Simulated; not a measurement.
# ScInS3 (model cell, started as cubic perovskite with In in the octahedra), mode at Γ of 69.9i cm⁻¹, pattern of space group no. 6: energy from the parent against largest atomic shift, fitted and tested on a withheld row

System: ScInS3 (model cell, started as cubic perovskite with In in the octahedra), mode at Γ of 69.9i cm⁻¹, pattern of space group no. 6, 1 Sc, 1 In and 3 S in the cell. Cell as run: a = 3.802, b = 6.748, c = 6.748 Å, angles 64.6, 90.0, 90.0°, 5 atoms. From the study “ScInS3 in Amm2, a phase reached by a soft mode: a soft mode frozen in”.

Method: DFT PBEsol, scalar-relativistic, plane waves, PAW; PAW set soft_1. Settings shared by all rows: cutoff 420 eV. Each path keeps the symmetry of its pattern, so a lower phase may lie along a pattern not tried. The starting cell was built on a prototype and not taken from a measurement, so the phase need not exist.

Computed values, one withheld:

```
largest atomic shift (Å)  energy from the parent (meV/atom)
                       0                               0.00
                    0.04                              -0.20
                    0.08                                  ?
                    0.14                              -2.36
                    0.22                              -5.45
                    0.32                             -10.09
                    0.45                             -15.13
                     0.6                             -14.89
```

Q: What energy from the parent should the row at largest atomic shift = 0.08 Å hold? Fit a suitable law to the other rows.

**Law.** Measured from the parent, where it is zero, the energy is expanded in even powers of the amplitude, as for a mode whose two signs are alike. In symbols, E = c2 u² + c4 u⁴ + c6 u⁶, with energy from the parent in meV/atom.

**Fit.** Least squares on 6 rows gives c2 = -125.333, c4 = 271.626 and c6 = -106.592.

```
largest atomic shift (Å)  computed      fit  computed − fit
                    0.04     -0.20   -0.200           0.000
                    0.14     -2.36   -2.353          -0.007
                    0.22     -5.45   -5.442          -0.008
                    0.32    -10.09  -10.100           0.010
                    0.45    -15.13  -15.127          -0.003
                     0.6    -14.89  -14.890           0.000
```

The quadratic term is negative, so the parent is unstable along this mode; the fit's minimum lies at u = 0.525 Å, 16.1 meV/atom down.

**Prediction.** At largest atomic shift = 0.08 Å the law predicts -0.791 meV/atom. The computed value is -0.80 meV/atom, 0.009 below the prediction. The row lies between fitted rows, so this is an interpolation. The miss is 1.4 times the rms residual of the fit, 0.006.

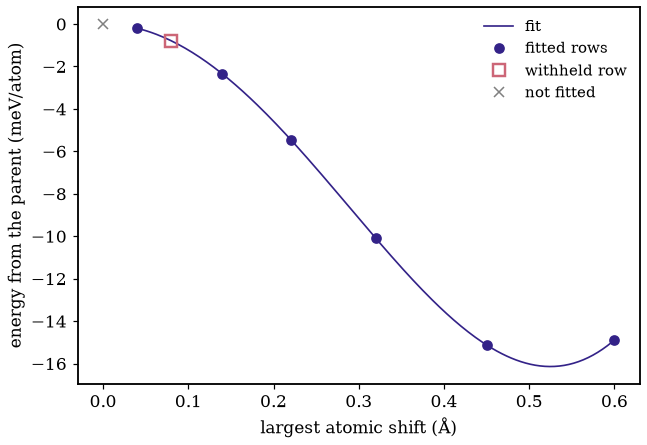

The rows, the fitted law and the withheld row.

Wall times in the study that this comes from, which may hold more runs than are used here (PBEsol, ScInS3, cutoff 420 eV), all on 8 threads of Arm Neoverse V2, shared host:

| run | atoms | k-mesh | q-mesh | runs | wall time |
| --- | --- | --- | --- | --- | --- |
| SCF | 5 | 4×4×4 to 8×8×8 | – | 34 | 0.69 to 5.5 s each |
| cell relaxation | 5 | 4×4×4 to 9×9×9 | – | 10 | 2.6 s to 2.4 min each |
| DFPT phonons | 5 | 6×4×4 to 9×9×9 | various | 5 | 26 s to 1.9 min each |
| SCF | 10 | 8×8×8 | – | 25 | 2.4 to 9.5 s each |
| cell relaxation | 10 | 6×6×6 to 8×8×8 | – | 6 | 7.9 to 98 s each |
| DFPT phonons | 10 | 6×6×6 | – | 3 | 2.9 to 4.1 min each |

[Logs are printed without paths, hosts, clocks, repeated set-up lines and the standing remarks that a program may print on its own settings, such as how far it seeks lower states.]

[Hosts, paths, dates, database ids (printed as entryN), source tags and the programs' standing remarks are cut or masked in the printed files.]
